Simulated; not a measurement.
# Doped leads and a thin layer: AgCl/CaS, part 3 of 3

Wanted: conductance against doping for AgCl/CaS. The lead is AgCl rock salt(001) and the layer set into it CaS rock salt(001), on a common net of side 3.967 Å (+0.0 % and -1.8 % against typed lattice constants near PBE's). Layer spacings come from each crystal relaxed along the normal on that net, and the joins take the mean spacing. The first steps treat the bulk crystals alone.

PBE DFT, plane waves, PAW files (the session's first sound run).

So far, transmission at the Fermi level, one spin: step 6 (conductance between doped leads, carrier density 1e21 holes …) 0.0662. Also lead channels at the Fermi level, one spin: step 6 0.278.

**7. Conductance between doped leads, carrier density 5e20 holes a cm³**

Level of this step: PBE DFT, plane waves, PAW files; ballistic transmission by layer matching, the first crystal as both leads.

Another carrier density.

input.yaml reads:

```yaml
crystal:
  lattice:
    - [3.967, 0.0, 0.0]
    - [0.0, 3.967, 0.0]
    - [0.0, 0.0, 28.191939243]
  atoms:
    - { symbol: Cl, position: [0.0, 0.0, 0.0] }
    - { symbol: Ag, position: [0.5, 0.5, 0.0] }
    - { symbol: Cl, position: [0.5, 0.5, 0.0994942262] }
    - { symbol: Ag, position: [0.0, 0.0, 0.0994942262] }
    - { symbol: Cl, position: [0.0, 0.0, 0.1989884523] }
    - { symbol: Ag, position: [0.5, 0.5, 0.1989884523] }
    - { symbol: Cl, position: [0.5, 0.5, 0.2984826785] }
    - { symbol: Ag, position: [0.0, 0.0, 0.2984826785] }
    - { symbol: Cl, position: [0.0, 0.0, 0.3979769047] }
    - { symbol: Ag, position: [0.5, 0.5, 0.3979769047] }
    - { symbol: Cl, position: [0.5, 0.5, 0.4974711309] }
    - { symbol: Ag, position: [0.0, 0.0, 0.4974711309] }
    - { symbol: Cl, position: [0.0, 0.0, 0.596965357] }
    - { symbol: Ag, position: [0.5, 0.5, 0.596965357] }
    - { symbol: Cl, position: [0.5, 0.5, 0.6964595832] }
    - { symbol: Ag, position: [0.0, 0.0, 0.6964595832] }
    - { symbol: S, position: [0.0, 0.0, 0.797218244] }
    - { symbol: Ca, position: [0.5, 0.5, 0.797218244] }
    - { symbol: S, position: [0.5, 0.5, 0.8992413393] }
    - { symbol: Ca, position: [0.0, 0.0, 0.8992413393] }
total_charge: 0.22183
kpoints:
  mp_grid: { grid: [12, 12, 3] }
scf:
  occupations: { method: fermi_dirac, width: 0.02585 }
  max_iter: 120
hamiltonian:
  xc: pbe
output:
  eigenvalues: true
  transmission: { leads: [[6, 8]], kmesh: [24, 24] }
  write_potential: true
  write_density: true
  volumetric_format: npy
```

Command:

```sh
$ dft run input.yaml --threads 4 --pin off --max-ram 16384MiB --backend cpu --events-out ev --progress --plain --runs-dir out
```

Numbers of over 12 decimals in the logs are rounded to 6 here.

Log:

```text
[...]
Crystal: 20 atoms, lattice volume = 443.659 Å³
Basis set: ecut = 420 eV, 8719 PW (Γ)
Bands: 144, of which v1, the nominal top of the filled ones, is band 120 counted from 1 (119 counted from 0)
Symmetry: 16 space group operations
[...]
k-points: 56 of 432
[...]
SCF iter   1: F=—  HF=-74815.474901 eV  |F-HF|=—  |Δ(HF+E_count)|=         —  Δρ=4.01e-3  dr2=5.47e-1  ethr=1.77e-3  ⟨swp⟩=7.1  Hψ=31014  notcnv=0  defer=335
[...]
SCF iter  12: F=-74815.416350 eV  HF=-74815.416350 eV  |F-HF|=3.88e-8  |Δ(HF+E_count)|=   2.48e-8  Δρ=1.98e-6  dr2=4.33e-8  ethr=4.17e-11  ⟨swp⟩=10.8  Hψ=28871  notcnv=0
SCF 1 converged in 12 iterations: F = -74815.416350 eV  dr2 = 4.33e-8
[...]
transmission: 337 of 3367 steps passed
transmission: 678 of 3367 steps passed
[...]
transmission: 3367 of 3367 steps passed
Second SCF, for the conductance: iteration 1, dr2 1.611e-4 eV
Second SCF, for the conductance: iteration 2, dr2 2.173e-5 eV
Second SCF, for the conductance: iteration 3, dr2 2.850e-6 eV
Second SCF, for the conductance: iteration 4, dr2 6.134e-7 eV
Second SCF, for the conductance: iteration 5, dr2 1.956e-7 eV
Second SCF, for the conductance: iteration 6, dr2 8.534e-8 eV
transmission: 337 of 3367 steps passed
transmission: 678 of 3367 steps passed
[...]
transmission: 3367 of 3367 steps passed
SCF converged after 12 iterations
Free energy (F): -74815.416350 eV
[...]
Internal energy: -74815.403180 eV  (E = F + TS)
E sigma→0 (E₀):  -74815.409765 eV
Entropy (-TS):   -0.013170 eV (-0.659 meV/atom)
Fermi energy:    7.272202 eV
[...]
--- Band table (eV; the first three rows and the last of 56) ---
  k-point 0: bands = [... 116 lower, 6.8233, 6.8233, 7.2277, 7.2277, 8.3595, 8.9937, 9.4014, 9.7906, ... 20 higher]
  k-point 1: bands = [... 116 lower, 6.8233, 6.8233, 7.2277, 7.2277, 8.4097, 8.8329, 9.6217, 9.7915, ... 20 higher]
  k-point 2: bands = [... 116 lower, 6.7640, 6.7770, 7.0156, 7.1551, 8.5716, 9.1238, 9.5278, 9.9398, ... 20 higher]
  k-point 55: bands = [... 116 lower, 6.2672, 6.2672, 6.4323, 6.4323, 9.8351, 9.8351, 10.1419, 10.1419, ... 20 higher]
--- Transmission ---
  basis      : 137 plane waves across, 37 finite elements along
  points     : 91, standing for a mesh of 24 x 24
[...]
filled         : 4.9 meV under the level at which it is neutral
    channels       : 6.944444e-2 a spin
[...]
slowest decay  : 0.0112 /Å at (0.4167, 0.0833)
  junction   : crystal 0 to crystal 0, 9.88 to 35.27 Å
    transmission   : 4.374636e-3 a spin
[...]
resistance     : 3.8884e-2 Ω µm² beyond half of each lead's own
```

It took 14 min on 4 threads of Arm Neoverse V2, shared host; peak memory 9.1 GiB.

This step gave:

```
free energy                                   : -74815.4163 eV
Fermi energy                                  : 7.272 eV
transmission at the Fermi level, one spin     : 0.004375
lead channels at the Fermi level, one spin    : 0.06944
step of the lead's Hamiltonian over a period  : 30.7 meV
ballistic conductance of the lower lead       : 8.27e13 S/m²
junction conductance                          : 1.96e13 S/m²
error estimates by source, in the log's order : 0.2, 8.6, 17.6, 348, 12.7 %
resistance-area product beyond the leads      : 0.03888 Ω um²
```

One spin. Transmission, zone mean against energy, zero at the Fermi level of the second SCF:

| energy (eV) | transmission, zone mean |
| --- | --- |
| -0.259 | 0.329 |
| -0.233 | 0.335 |
| -0.207 | 0.328 |
| -0.181 | 0.321 |
| -0.155 | 0.299 |
| -0.129 | 0.261 |
| -0.103 | 0.224 |
| -0.078 | 0.169 |
| -0.052 | 0.108 |
| -0.026 | 0.0558 |
| 0.000 | 0.00437 |
| 0.026 | 0 |
| 0.052 | 0 |
| 0.078 | 0 |
| 0.103 | 0 |
| 0.129 | 0 |
| 0.155 | 0 |
| 0.181 | 0 |
| 0.207 | 0 |
| 0.233 | 0 |
| 0.259 | 0 |

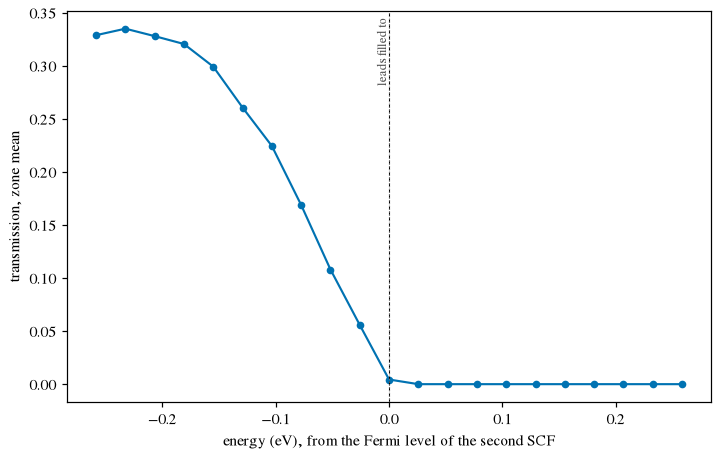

Transmission, zone mean, plotted against energy.

One spin. The open channels, zone mean by energy, zero at the Fermi level of the second SCF:

```csv
energy (eV),"open channels, zone mean"
-0.259,1.10
-0.233,1.14
-0.207,1.04
-0.181,0.986
-0.155,0.917
-0.129,0.806
-0.103,0.736
-0.078,0.653
-0.052,0.472
-0.026,0.236
0.000,0.0694
0.026,0
0.052,0
0.078,0
0.103,0
0.129,0
0.155,0
0.181,0
0.207,0
0.233,0
0.259,0
```

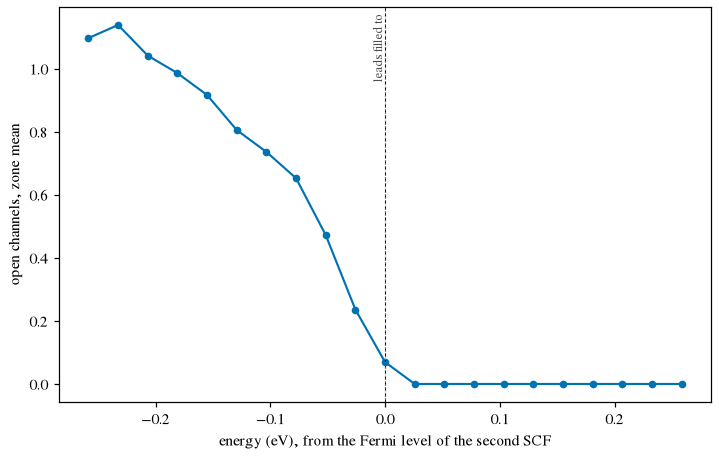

Open channels, zone mean against energy.

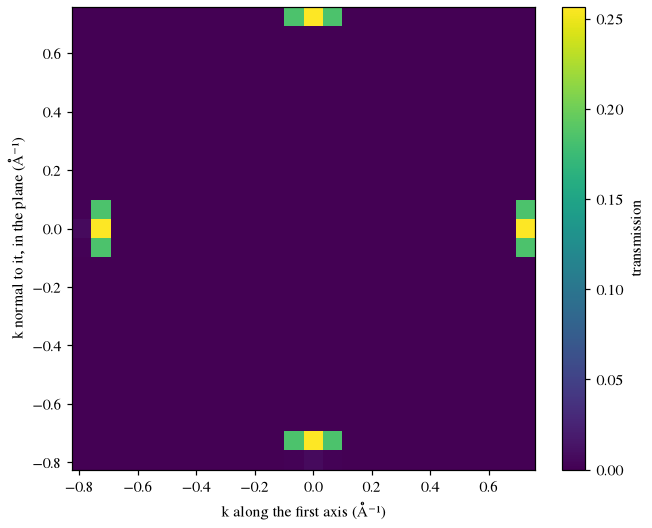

Transmission over k1 and k2. At 0.0000 eV from the Fermi level.

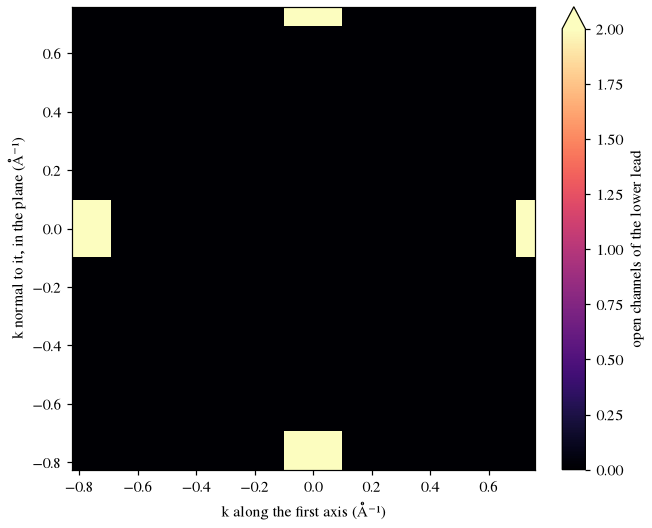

Open channels of the lower lead over k1 and k2. At 0.0000 eV from the Fermi level.

G = 2.0e13 S/m² (1/G = 0.0510 Ω µm²), 0.48 times the step before of this kind, a change inside the error estimates. The largest error estimate is 348 %, from the leads' potential steps. In the worse lead the potential repeats within 31 meV, which the program flags as too much for a lead, so the lead is short or a field runs through it.

**8. Conductance between doped leads, carrier density 2e21 holes a cm³**

Another carrier density.

Edit input.yaml of step 7 so:

```diff
@@ -26,3 +26,3 @@
     - { symbol: Ca, position: [0.0, 0.0, 0.8992413393] }
-total_charge: 0.22183
+total_charge: 0.88732
 kpoints:
```

Log:

```text
[...]
Crystal: 20 atoms, lattice volume = 443.659 Å³
Basis set: ecut = 420 eV, 8719 PW (Γ)
Bands: 144, of which v1, the nominal top of the filled ones, is band 120 counted from 1 (119 counted from 0)
Symmetry: 16 space group operations
[...]
k-points: 56 of 432
[...]
--- Transmission ---
  basis      : 137 plane waves across, 37 finite elements along
  points     : 91, standing for a mesh of 24 x 24
[...]
filled         : 16.0 meV under the level at which it is neutral
    channels       : 6.250000e-1 a spin
[...]
slowest decay  : 0.0227 /Å at (0.2500, 0.1667)
  junction   : crystal 0 to crystal 0, 9.88 to 35.27 Å
    transmission   : 1.566972e-1 a spin
[...]
resistance     : 9.8359e-3 Ω µm² beyond half of each lead's own
[key lines of the parts left out:]
SCF converged after 17 iterations
Free energy (F): -74820.206917 eV
Fermi energy:    7.136892 eV
```

It took 14 min on 4 threads; peak memory 9.1 GiB.

One spin. Transmission, zone mean against energy, zero at the Fermi level of the second SCF:

```
energy (eV)  transmission, zone mean
     -0.259                    0.334
     -0.233                    0.337
     -0.207                    0.362
     -0.181                    0.343
     -0.155                    0.353
     -0.129                    0.343
     -0.103                    0.322
     -0.078                    0.277
     -0.052                    0.249
     -0.026                    0.202
      0.000                    0.157
      0.026                   0.0896
      0.052                   0.0480
      0.078                   5.9e-4
      0.103                        0
      0.129                        0
      0.155                        0
      0.181                        0
      0.207                        0
      0.233                        0
      0.259                        0
```

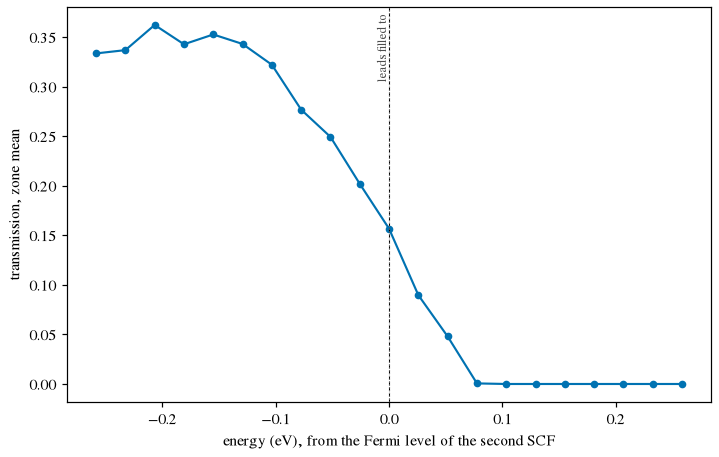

Transmission, zone mean against energy.

G = 7.4e13 S/m² (1/G = 0.0135 Ω µm²), 3.8 times the step before of this kind, a change inside the error estimates. The largest error estimate is 119 %, from the leads' potential steps. In the worse lead the potential repeats within 36 meV, which the program flags as too much for a lead, so the lead is short or a field runs through it.

**9. The runs side by side**

This step: Conductance of a barrier between doped leads against the carrier density.

No new run: the results side by side.

All levels:

| level | run | conductance_crystal_0 | G (S/m²) | resistance beyond half of each lead's own (Ω µm²) | lead_level | core seconds |
| --- | --- | --- | --- | --- | --- | --- |
| 1e21 | converged | 1.64e14 | 4.07e13 | 0.01843 | 0 | 3241 |
| 5e20 | converged | 8.27e13 | 1.96e13 | 0.03888 | 0 | 3018 |
| 2e21 | converged | 2.73e14 | 7.41e13 | 0.009836 | 0 | 3212 |

**10. The same cell, other settings**

This step: PBE DFT, plane waves, PAW files; ballistic transmission by layer matching, the first crystal as both leads; changed: output.transmission.leads = [[0, 10], [1, 19]].

This run repeats an earlier one, its twin (the doped run, AgCl 8 / CaS 2), with one setting changed (output.transmission.leads; files written aside). The setting was drawn as a possible misstep, on purpose. Where the input is shown as a difference, that is against the step before, not the twin.

Edit input.yaml of step 8 so:

```diff
@@ -26,3 +26,3 @@
     - { symbol: Ca, position: [0.0, 0.0, 0.8992413393] }
-total_charge: 0.88732
+total_charge: 0.44366
 kpoints:
@@ -36,3 +36,3 @@
   eigenvalues: true
-  transmission: { leads: [[6, 8]], kmesh: [24, 24] }
+  transmission: { leads: [[0, 10], [1, 19]], kmesh: [24, 24] }
   write_potential: true
```

Log:

```text
Error: inconsistent input (output.transmission.leads, crystal): the sites of the lead [19, 1] differ in their species, or no multiple of their step up to half the cell repeats the moments and Hubbard potentials there.
List the leads and leave barriers out. Name each by two sites of one ion a step apart, counted from 0. A search, which can't tell a lead from a barrier or a film with its gap, finds:
  [6, 8]  Cl1Ag1, period 2.8049 Å from a height of 7.08 Å
```

Elapsed: 0.06 s, on 4 threads; peak memory 0.097 GiB.

The input was rejected at the start.

The program's message: “Error: inconsistent input (output.transmission.leads, crystal): the sites of the lead [19, 1] differ in their species, or no multiple of their step up to half the cell repeats the moments and Hubbard …”

The change that led to it: output.transmission.leads = [[0, 10], [1, 19]].

**11. Outcome**

| Item | Value |
| --- | --- |
| conductance, 1e21 holes a cm³ | 4.1e13 S/m² |
| conductance, 5e20 holes a cm³ | 2.0e13 S/m² |
| conductance, 2e21 holes a cm³ | 7.4e13 S/m² |

In words: From 5e20 holes a cm³ to 2e21 holes a cm³ the conductance goes from 2.0e13 S/m² to 7.4e13 S/m², as the density to the power ln(3.78) / ln(4) = 0.96. The lead's own ballistic conductance grows with the power 0.86, on the same typed meshes. Against the lead's own ballistic conductance the layer passes 24 % at the lowest density and 27 % at the highest. The program's largest error estimate on these conductances is 29012 %, from the leads' potential steps, in the run that gave 4.1e13 S/m², so that value may be off by a large factor, and what is derived from it shares the doubt. In 3 of these 3 runs a lead's potential steps by more than 25 meV, which the program flags as too much. The densities are means over the cell: the compensating background is uniform, while the carriers settle where the band edge favours them, so the layer is left charged and its barrier shifts with the density. The mesh is typed, not refined.

[Logs are printed without paths, hosts, clocks, repeated set-up lines and the standing remarks that a program may print on its own settings, such as how far it seeks lower states.]

[Hosts, paths, dates, database ids (printed as entryN), source tags and the programs' standing remarks are cut or masked in the printed files.]
